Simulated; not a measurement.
**Geometry relaxation of CH$_{7}$FOSSi (part 1 of 2)**

System: CH$_{7}$FOSSi.
Method: RKS PBE0/def2-SVP.

The input holds or restrains some coordinates. It belongs to a series of runs on one base structure; here: pulled along the bonds that form and break, towards end A. Figures and captions count atoms from 1; the log counts them from 0 in places.

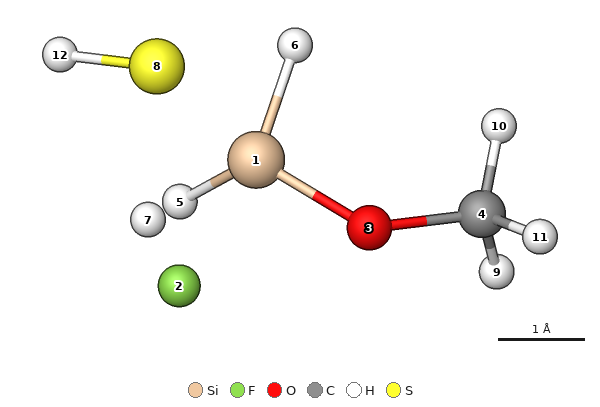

**Figure 1.** The starting structure (ball-and-stick view, seen at a tilt; atoms are numbered from 1 in the order of the input).

The input
```yaml
crystal:
  periodic: [false, false, false]
  atoms:
    - { symbol: Si, position_ang: [0.1251, -0.454, 0.5472] }
    - { symbol: F, position_ang: [0.4839, -1.7533, -0.9342] }
    - { symbol: O, position_ang: [-0.6698, 0.3073, -0.6208] }
    - { symbol: C, position_ang: [-1.5589, 1.3747, -0.5089] }
    - { symbol: H, position_ang: [-0.3718, -1.6585, 1.1848] }
    - { symbol: H, position_ang: [0.3164, 0.5318, 1.6242] }
    - { symbol: H, position_ang: [1.6503, -1.4678, -0.9454] }
    - { symbol: S, position_ang: [2.6154, -0.421, 0.1359] }
    - { symbol: H, position_ang: [-2.5713, 0.9852, -0.3883] }
    - { symbol: H, position_ang: [-1.325, 2.0134, 0.344] }
    - { symbol: H, position_ang: [-1.5055, 1.9599, -1.428] }
    - { symbol: H, position_ang: [2.8112, -1.4178, 0.9894] }
basis:
  gaussian: { orbitals: def2-SVP }
hamiltonian:
  xc: pbe0
relax:
  f_tol: 0.15
  max_steps: 25
  restrain:
    - { distance: [0, 7], at: 3.46, k: 30.0 }
    - { distance: [6, 1], at: 2.18, k: 30.0 }
    - { distance: [0, 1], at: 1.68, k: 30.0 }
    - { distance: [6, 7], at: 1.36, k: 30.0 }
```

Run on 2 threads of Intel Xeon @ 2.50GHz (Skylake/Cascade Lake), 64 GiB of memory available, shared host.

Launch command:
```bash
dft run input.yaml --threads 2 --pin off --max-ram 3072MiB --backend cpu --events-out ev --progress --plain --runs-dir out
```

Log
```
The last accepted step is kept in [file] (removed where the run ends without a failure and the disk answers)
Engine: dft, x86_64-unknown-linux-gnu
Functional definition: PBE0
  parameter a = 0.25
  parameter kappa = 0.804
  parameter beta = 0.06672455060314922
  exchange = (1 - a)*pbe_x(kappa = kappa, mu = beta*pi^2/3) + a*exact_x
  correlation = pbe_c(beta = beta)
1174 factors; integrals over basis functions are off by at most 4.0e-4 eV
mean field evaluation 1: about -24600.0802 eV, gradient 4.8e1 eV
mean field evaluation 2: about -24594.4643 eV, gradient 7.4e1 eV
mean field evaluation 4: about -24604.4519 eV, gradient 2.6e0 eV
mean field evaluation 8: about -24604.4859 eV, gradient 2.1e-1 eV
mean field evaluation 16: about -24604.4860 eV, gradient 3.2e-5 eV
mean field -24604.48601550 eV, -904.1981835500 hartree, gradient 3.2e-5 eV, S^2 0.000000; 0 other end points of the search recorded, 0 dependent functions left out
the calculation of the forces begins
reference -24604.48604327 eV, -904.1981845707 hartree; 30, 30 occupied and 83, 83 virtual orbitals, 1174 factors
relax step   1: F+E_penalty+E_count = -24604.48601550 eV  Δ(F+E_penalty+E_count) = +0.000e0 eV  max|allowed force component| = 2.175e0 eV/Å  E_restraint = 31.82383265 eV  max|allowed force component, restraints' pulls added| = 3.388e1 eV/Å  Δτ_max = 0.0000 Å  (27 SCF iters, accepted)
  distance Si 0 - S 7 = 2.5243 Å
  distance H 6 - F 1 = 1.2009 Å
  distance Si 0 - F 1 = 2.0029 Å
  distance H 6 - S 7 = 1.7879 Å
these checks for a lower state are left out or cut short: starts, cluster_reference, orbital_swaps, neighbouring_geometries, increment
1174 factors; integrals over basis functions are off by at most 3.8e-4 eV
mean field -24604.04317056 eV, -904.1819092987 hartree, gradient 1.5e-5 eV, S^2 0.000000; 0 other end points of the search recorded, 0 dependent functions left out
[... from here on the field's lines of each further geometry are left out, up to the last ...]
relax step   2: F+E_penalty+E_count = -24604.04317056 eV  Δ(F+E_penalty+E_count) = +4.428e-1 eV  max|allowed force component| = 2.719e0 eV/Å  E_restraint = 14.40885388 eV  max|allowed force component, restraints' pulls added| = 2.486e1 eV/Å  Δτ_max = 0.1987 Å  (34 SCF iters, accepted)
relax step   3: F+E_penalty+E_count = -24604.16374586 eV  Δ(F+E_penalty+E_count) = -1.206e-1 eV  max|allowed force component| = 2.988e0 eV/Å  E_restraint = 4.81625426 eV  max|allowed force component, restraints' pulls added| = 1.312e1 eV/Å  Δτ_max = 0.1949 Å  (35 SCF iters, accepted)
relax step   4: F+E_penalty+E_count = -24604.48052737 eV  Δ(F+E_penalty+E_count) = -3.168e-1 eV  max|allowed force component| = 2.620e0 eV/Å  E_restraint = 0.40197158 eV  max|allowed force component, restraints' pulls added| = 4.080e0 eV/Å  Δτ_max = 0.1944 Å  (29 SCF iters, accepted)
relax step   5: F+E_penalty+E_count = -24605.22515077 eV  Δ(F+E_penalty+E_count) = -7.446e-1 eV  max|allowed force component| = 1.195e0 eV/Å  E_restraint = 0.00769565 eV  max|allowed force component, restraints' pulls added| = 9.369e-1 eV/Å  Δτ_max = 0.1948 Å  (29 SCF iters, accepted)
relax step   6: F+E_penalty+E_count = -24605.76222699 eV  Δ(F+E_penalty+E_count) = -5.371e-1 eV  max|allowed force component| = 7.973e-1 eV/Å  E_restraint = 0.01068359 eV  max|allowed force component, restraints' pulls added| = 5.958e-1 eV/Å  Δτ_max = 0.1965 Å  (29 SCF iters, accepted)
relax step   7: F+E_penalty+E_count = -24606.08908684 eV  Δ(F+E_penalty+E_count) = -3.269e-1 eV  max|allowed force component| = 8.146e-1 eV/Å  E_restraint = 0.01127786 eV  max|allowed force component, restraints' pulls added| = 4.355e-1 eV/Å  Δτ_max = 0.1900 Å  (27 SCF iters, accepted)
relax step   8: F+E_penalty+E_count = -24606.23335937 eV  Δ(F+E_penalty+E_count) = -1.443e-1 eV  max|allowed force component| = 6.655e-1 eV/Å  E_restraint = 0.01563934 eV  max|allowed force component, restraints' pulls added| = 1.646e-1 eV/Å  Δτ_max = 0.2000 Å  (28 SCF iters, accepted)
relax step   9: F+E_penalty+E_count = -24606.26510257 eV  Δ(F+E_penalty+E_count) = -3.174e-2 eV  max|allowed force component| = 6.716e-1 eV/Å  E_restraint = 0.01679420 eV  max|allowed force component, restraints' pulls added| = 7.440e-2 eV/Å  Δτ_max = 0.1463 Å  (28 SCF iters, accepted)
relax step  10: F+E_penalty+E_count = -24606.29869029 eV  Δ(F+E_penalty+E_count) = -3.359e-2 eV  max|allowed force component| = 6.323e-1 eV/Å  E_restraint = 0.02823980 eV  max|allowed force component, restraints' pulls added| = 5.390e-1 eV/Å  Δτ_max = 0.1912 Å  (29 SCF iters, accepted)
relax step  11: F+E_penalty+E_count = -24606.32641434 eV  Δ(F+E_penalty+E_count) = -2.772e-2 eV  max|allowed force component| = 5.361e-1 eV/Å  E_restraint = 0.02630110 eV  max|allowed force component, restraints' pulls added| = 6.225e-1 eV/Å  Δτ_max = 0.1949 Å  (28 SCF iters, accepted)
relax step  12: F+E_penalty+E_count = -24606.33237929 eV  Δ(F+E_penalty+E_count) = -5.965e-3 eV  max|allowed force component| = 6.542e-1 eV/Å  E_restraint = 0.01607950 eV  max|allowed force component, restraints' pulls added| = 8.796e-1 eV/Å  Δτ_max = 0.1808 Å  (30 SCF iters, accepted)
relax step  13: F+E_penalty+E_count = -24606.34765473 eV  Δ(F+E_penalty+E_count) = -1.528e-2 eV  max|allowed force component| = 4.869e-1 eV/Å  E_restraint = 0.01445942 eV  max|allowed force component, restraints' pulls added| = 5.707e-1 eV/Å  Δτ_max = 0.0627 Å  (28 SCF iters, accepted)
relax step  14: F+E_penalty+E_count = -24606.37699776 eV  Δ(F+E_penalty+E_count) = -2.934e-2 eV  max|allowed force component| = 7.096e-1 eV/Å  E_restraint = 0.02707972 eV  max|allowed force component, restraints' pulls added| = 6.363e-1 eV/Å  Δτ_max = 0.1951 Å  (29 SCF iters, accepted)
relax step  15: F+E_penalty+E_count = -24606.39236003 eV  Δ(F+E_penalty+E_count) = -1.536e-2 eV  max|allowed force component| = 5.686e-1 eV/Å  E_restraint = 0.01227084 eV  max|allowed force component, restraints' pulls added| = 1.230e-1 eV/Å  Δτ_max = 0.1212 Å  (28 SCF iters, accepted)
relax step  16: F+E_penalty+E_count = -24606.40497629 eV  Δ(F+E_penalty+E_count) = -1.262e-2 eV  max|allowed force component| = 5.597e-1 eV/Å  E_restraint = 0.01163297 eV  max|allowed force component, restraints' pulls added| = 4.282e-1 eV/Å  Δτ_max = 0.1990 Å  (27 SCF iters, accepted)
relax step  17: F+E_penalty+E_count = -24606.42272583 eV  Δ(F+E_penalty+E_count) = -1.775e-2 eV  max|allowed force component| = 6.359e-1 eV/Å  E_restraint = 0.00995921 eV  max|allowed force component, restraints' pulls added| = 1.821e-1 eV/Å  Δτ_max = 0.1663 Å  (28 SCF iters, accepted)
relax step  18: F+E_penalty+E_count = -24606.42792398 eV  Δ(F+E_penalty+E_count) = -5.198e-3 eV  max|allowed force component| = 5.703e-1 eV/Å  E_restraint = 0.01147963 eV  max|allowed force component, restraints' pulls added| = 1.526e-1 eV/Å  Δτ_max = 0.0348 Å  (28 SCF iters, accepted)
relax step  19: F+E_penalty+E_count = -24606.41583316 eV  Δ(F+E_penalty+E_count) = +1.209e-2 eV  max|allowed force component| = 5.228e-1 eV/Å  E_restraint = 0.00768821 eV  max|allowed force component, restraints' pulls added| = 3.768e-1 eV/Å  Δτ_max = 0.1700 Å  (29 SCF iters, rejected (line search))
the calculation of the forces begins
reference -24606.43143900 eV, -904.2696765451 hartree; 30, 30 occupied and 83, 83 virtual orbitals, 1174 factors
relax step  20: F+E_penalty+E_count = -24606.43141079 eV  Δ(F+E_penalty+E_count) = -3.487e-3 eV  max|allowed force component| = 5.331e-1 eV/Å  E_restraint = 0.01015195 eV  max|allowed force component, restraints' pulls added| = 3.994e-2 eV/Å  Δτ_max = 0.0850 Å  (28 SCF iters, accepted)
  distance Si 0 - S 7 = 3.4685 Å
  distance H 6 - F 1 = 2.1798 Å
  distance Si 0 - F 1 = 1.6561 Å
  distance H 6 - S 7 = 1.3541 Å
1174 factors; integrals over basis functions are off by at most 6.7e-4 eV
mean field evaluation 160: about -24606.4172 eV, gradient 2.5e-1 eV
```

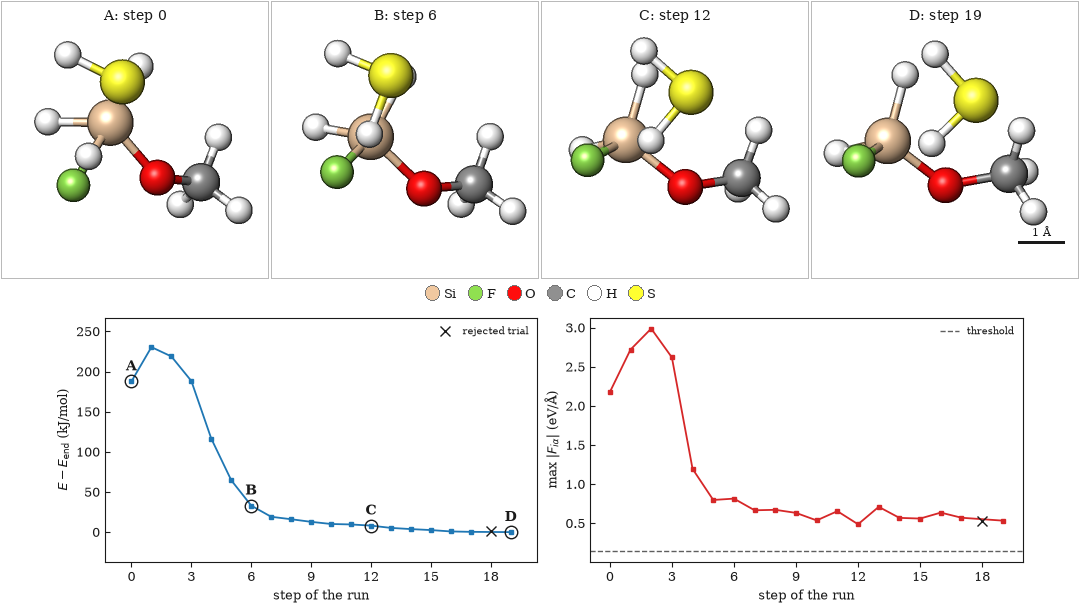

**Figure 2.** Frames of the restrained relaxation (ball-and-stick view, seen at a tilt) above the curves, on which the letters mark them (the first geometry is step 0 here and step 1 in the log).

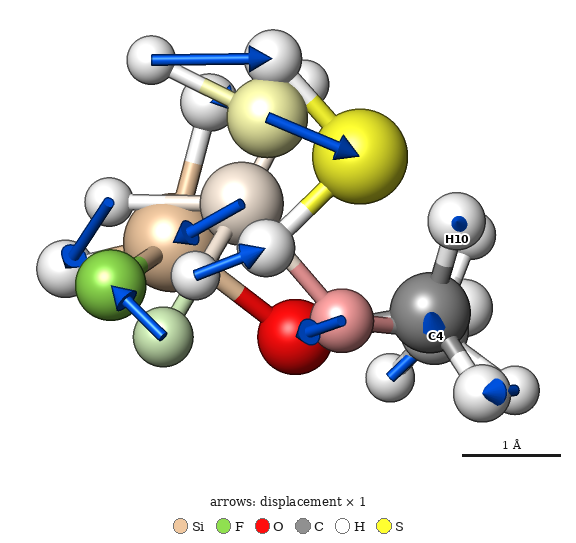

**Figure 3.** Start (faint) and end (solid) with the displacements as blue arrows, at true length (ball-and-stick view, seen at a tilt). The two geometries are laid on each other by the best rigid fit. Over 19 geometry steps the energy falls by 187.7 kJ/mol. The largest force component goes from 2.2 to 0.53 eV/Å. The line search rejected the trial step at point 18 (counted from 0) and went back. The largest move after the best rigid fit is that of H5, 1.26 Å. Largest moves by element: H 1.26 Å, S 1.04 Å, Si 0.96 Å, F 0.80 Å, O 0.80 Å, C 0.41 Å. Among the contacts that change: H7–S8 1.788 → 1.354 Å, Si1–F2 2.003 → 1.656 Å, Si1–H5 1.451 → 1.484 Å, Si1–O3 1.605 → 1.636 Å. New bonds form: H7–S8 (1.79 → 1.35 Å). Among the angles that change: F2–Si1–H6 162.2° → 108.6°, F2–Si1–O3 81.8° → 110.8°, F2–Si1–H5 81.2° → 104.1°. (Atoms are counted from 1 in the order of the input.)

```
mean field -24606.43141079 eV, -904.2696755084 hartree, gradient 2.1e-5 eV, S^2 0.000000; 1 other end points of the search recorded, 0 dependent functions left out
the calculation of the forces begins
reference -24606.43143900 eV, -904.2696765451 hartree; 30, 30 occupied and 83, 83 virtual orbitals, 1174 factors
Total energy: -24606.43143900 eV, -904.2696765451 hartree
Atom 0 at    -0.593407    -1.125440     0.620990 Å, force     0.227966    -0.533121    -0.259904 eV/Å
Atom 1 at     0.432014    -2.107954    -0.231004 Å, force    -0.437151     0.420664     0.359285 eV/Å
Atom 2 at    -1.308038    -0.034524    -0.367085 Å, force    -0.005828     0.039940     0.019166 eV/Å
Atom 3 at    -1.112630     1.348123    -0.512634 Å, force    -0.028882    -0.029767    -0.022267 eV/Å
Atom 4 at    -1.647001    -2.045428     1.115557 Å, force     0.009374     0.004043    -0.013305 eV/Å
Atom 5 at     0.170428    -0.483803     1.722591 Å, force    -0.012256    -0.022980    -0.001706 eV/Å
Atom 6 at     1.995773    -0.784359    -0.975536 Å, force     0.048124     0.116240     0.067080 eV/Å
Atom 7 at     2.381141     0.361251    -0.364991 Å, force     0.190412    -0.002555    -0.159487 eV/Å
Atom 8 at    -1.977164     1.892492    -0.099334 Å, force    -0.007010     0.010650    -0.002634 eV/Å
Atom 9 at    -0.195867     1.698056    -0.011806 Å, force     0.013796     0.001947     0.013012 eV/Å
Atom 10 at    -1.034402     1.595925    -1.582925 Å, force     0.010413    -0.003912    -0.005239 eV/Å
Atom 11 at     2.889152    -0.314439     0.686077 Å, force    -0.008959    -0.001148     0.005999 eV/Å
Dipole moment:     0.011614     0.201685     0.231982 e Å
```

Trajectory as extended XYZ (Å, eV, eV/Å), 20 frames, from step=1 to step=20
```
12
Properties=species:S:1:pos:R:3:forces:R:3 step=1 energy=-24604.48602
Si    0.1251   -0.4540    0.5472    2.0892  -0.7788  -0.1119
F     0.4839   -1.7533   -0.9342    2.1753   0.3070  -0.1254
O    -0.6698    0.3073   -0.6208   -0.8002   0.5846  -0.9723
C    -1.5589    1.3747   -0.5089    0.2009  -0.2137  -0.0747
H    -0.3718   -1.6585    1.1848   -0.2619  -0.5350   0.4719
H     0.3164    0.5318    1.6242   -0.1733   0.4588   0.3788
H     1.6503   -1.4678   -0.9454   -1.5786   0.1609   0.7577
S     2.6154   -0.4210    0.1359   -1.3393  -0.0889  -0.9199
H    -2.5713    0.9852   -0.3883   -0.4393   0.0375   0.0018
H    -1.3250    2.0134    0.3440    0.0596   0.3652   0.3382
H    -1.5055    1.9599   -1.4280   -0.0780   0.2628  -0.2137
H     2.8112   -1.4178    0.9894    0.1456  -0.5604   0.4695
12
Properties=species:S:1:pos:R:3:forces:R:3 step=2 energy=-24604.04317
Si   -0.0195   -0.4984    0.5451    2.7191  -0.9604  -1.3538
F     0.3586   -1.7344   -0.8772    1.1152   0.8614   1.2110
O    -0.6943    0.3150   -0.6432   -1.0552   0.8252  -0.9307
C    -1.5637    1.3804   -0.5122   -0.2081   0.1946  -0.1182
H    -0.3903   -1.6826    1.1964   -0.9071  -1.3243   1.2683
H     0.3085    0.5277    1.6193   -0.0788  -0.1938  -0.3311
H     1.8178   -1.3803   -0.8841    0.6152   1.0989   1.3528
S     2.7784   -0.4736    0.0359   -1.8068  -1.1855  -1.1635
H    -2.5768    0.9874   -0.3890   -0.4341   0.1885  -0.0183
H    -1.3244    2.0163    0.3468    0.0503   0.3027   0.2422
H    -1.5072    1.9649   -1.4308   -0.1507   0.3491  -0.1873
H     2.8129   -1.4224    0.9929    0.1412  -0.1565   0.0284
12
Properties=species:S:1:pos:R:3:forces:R:3 step=3 energy=-24604.16375
Si   -0.1241   -0.5404    0.5255    2.9877  -0.9435  -1.3931
F     0.2228   -1.7230   -0.8200    0.9014   0.8677   1.5850
O    -0.7106    0.3262   -0.6587   -1.2288   1.1108  -1.0532
C    -1.5688    1.3866   -0.5134   -0.4388   0.5129  -0.1792
H    -0.4061   -1.7027    1.2157   -1.2519  -1.7062   1.8303
H     0.3084    0.5181    1.6077   -0.1676  -0.6891  -0.8533
H     1.9980   -1.3145   -0.8495    0.9693   0.8843   0.9297
S     2.8815   -0.5090   -0.0252   -1.2983  -1.2251  -0.5490
H    -2.5820    0.9908   -0.3894   -0.4432   0.2888  -0.0251
H    -1.3240    2.0198    0.3493    0.0359   0.2730   0.1937
H    -1.5097    1.9699   -1.4325   -0.2202   0.4289  -0.1552
H     2.8147   -1.4218    0.9903    0.1545   0.1975  -0.3306
```

Run time: the PBE0/def2-SVP relaxation behind this (12 atoms in its input) took 92 s of wall time on 2 threads of Intel Xeon Platinum 8259CL (Skylake/Cascade Lake). The machine was shared with other jobs. The program was a development build.
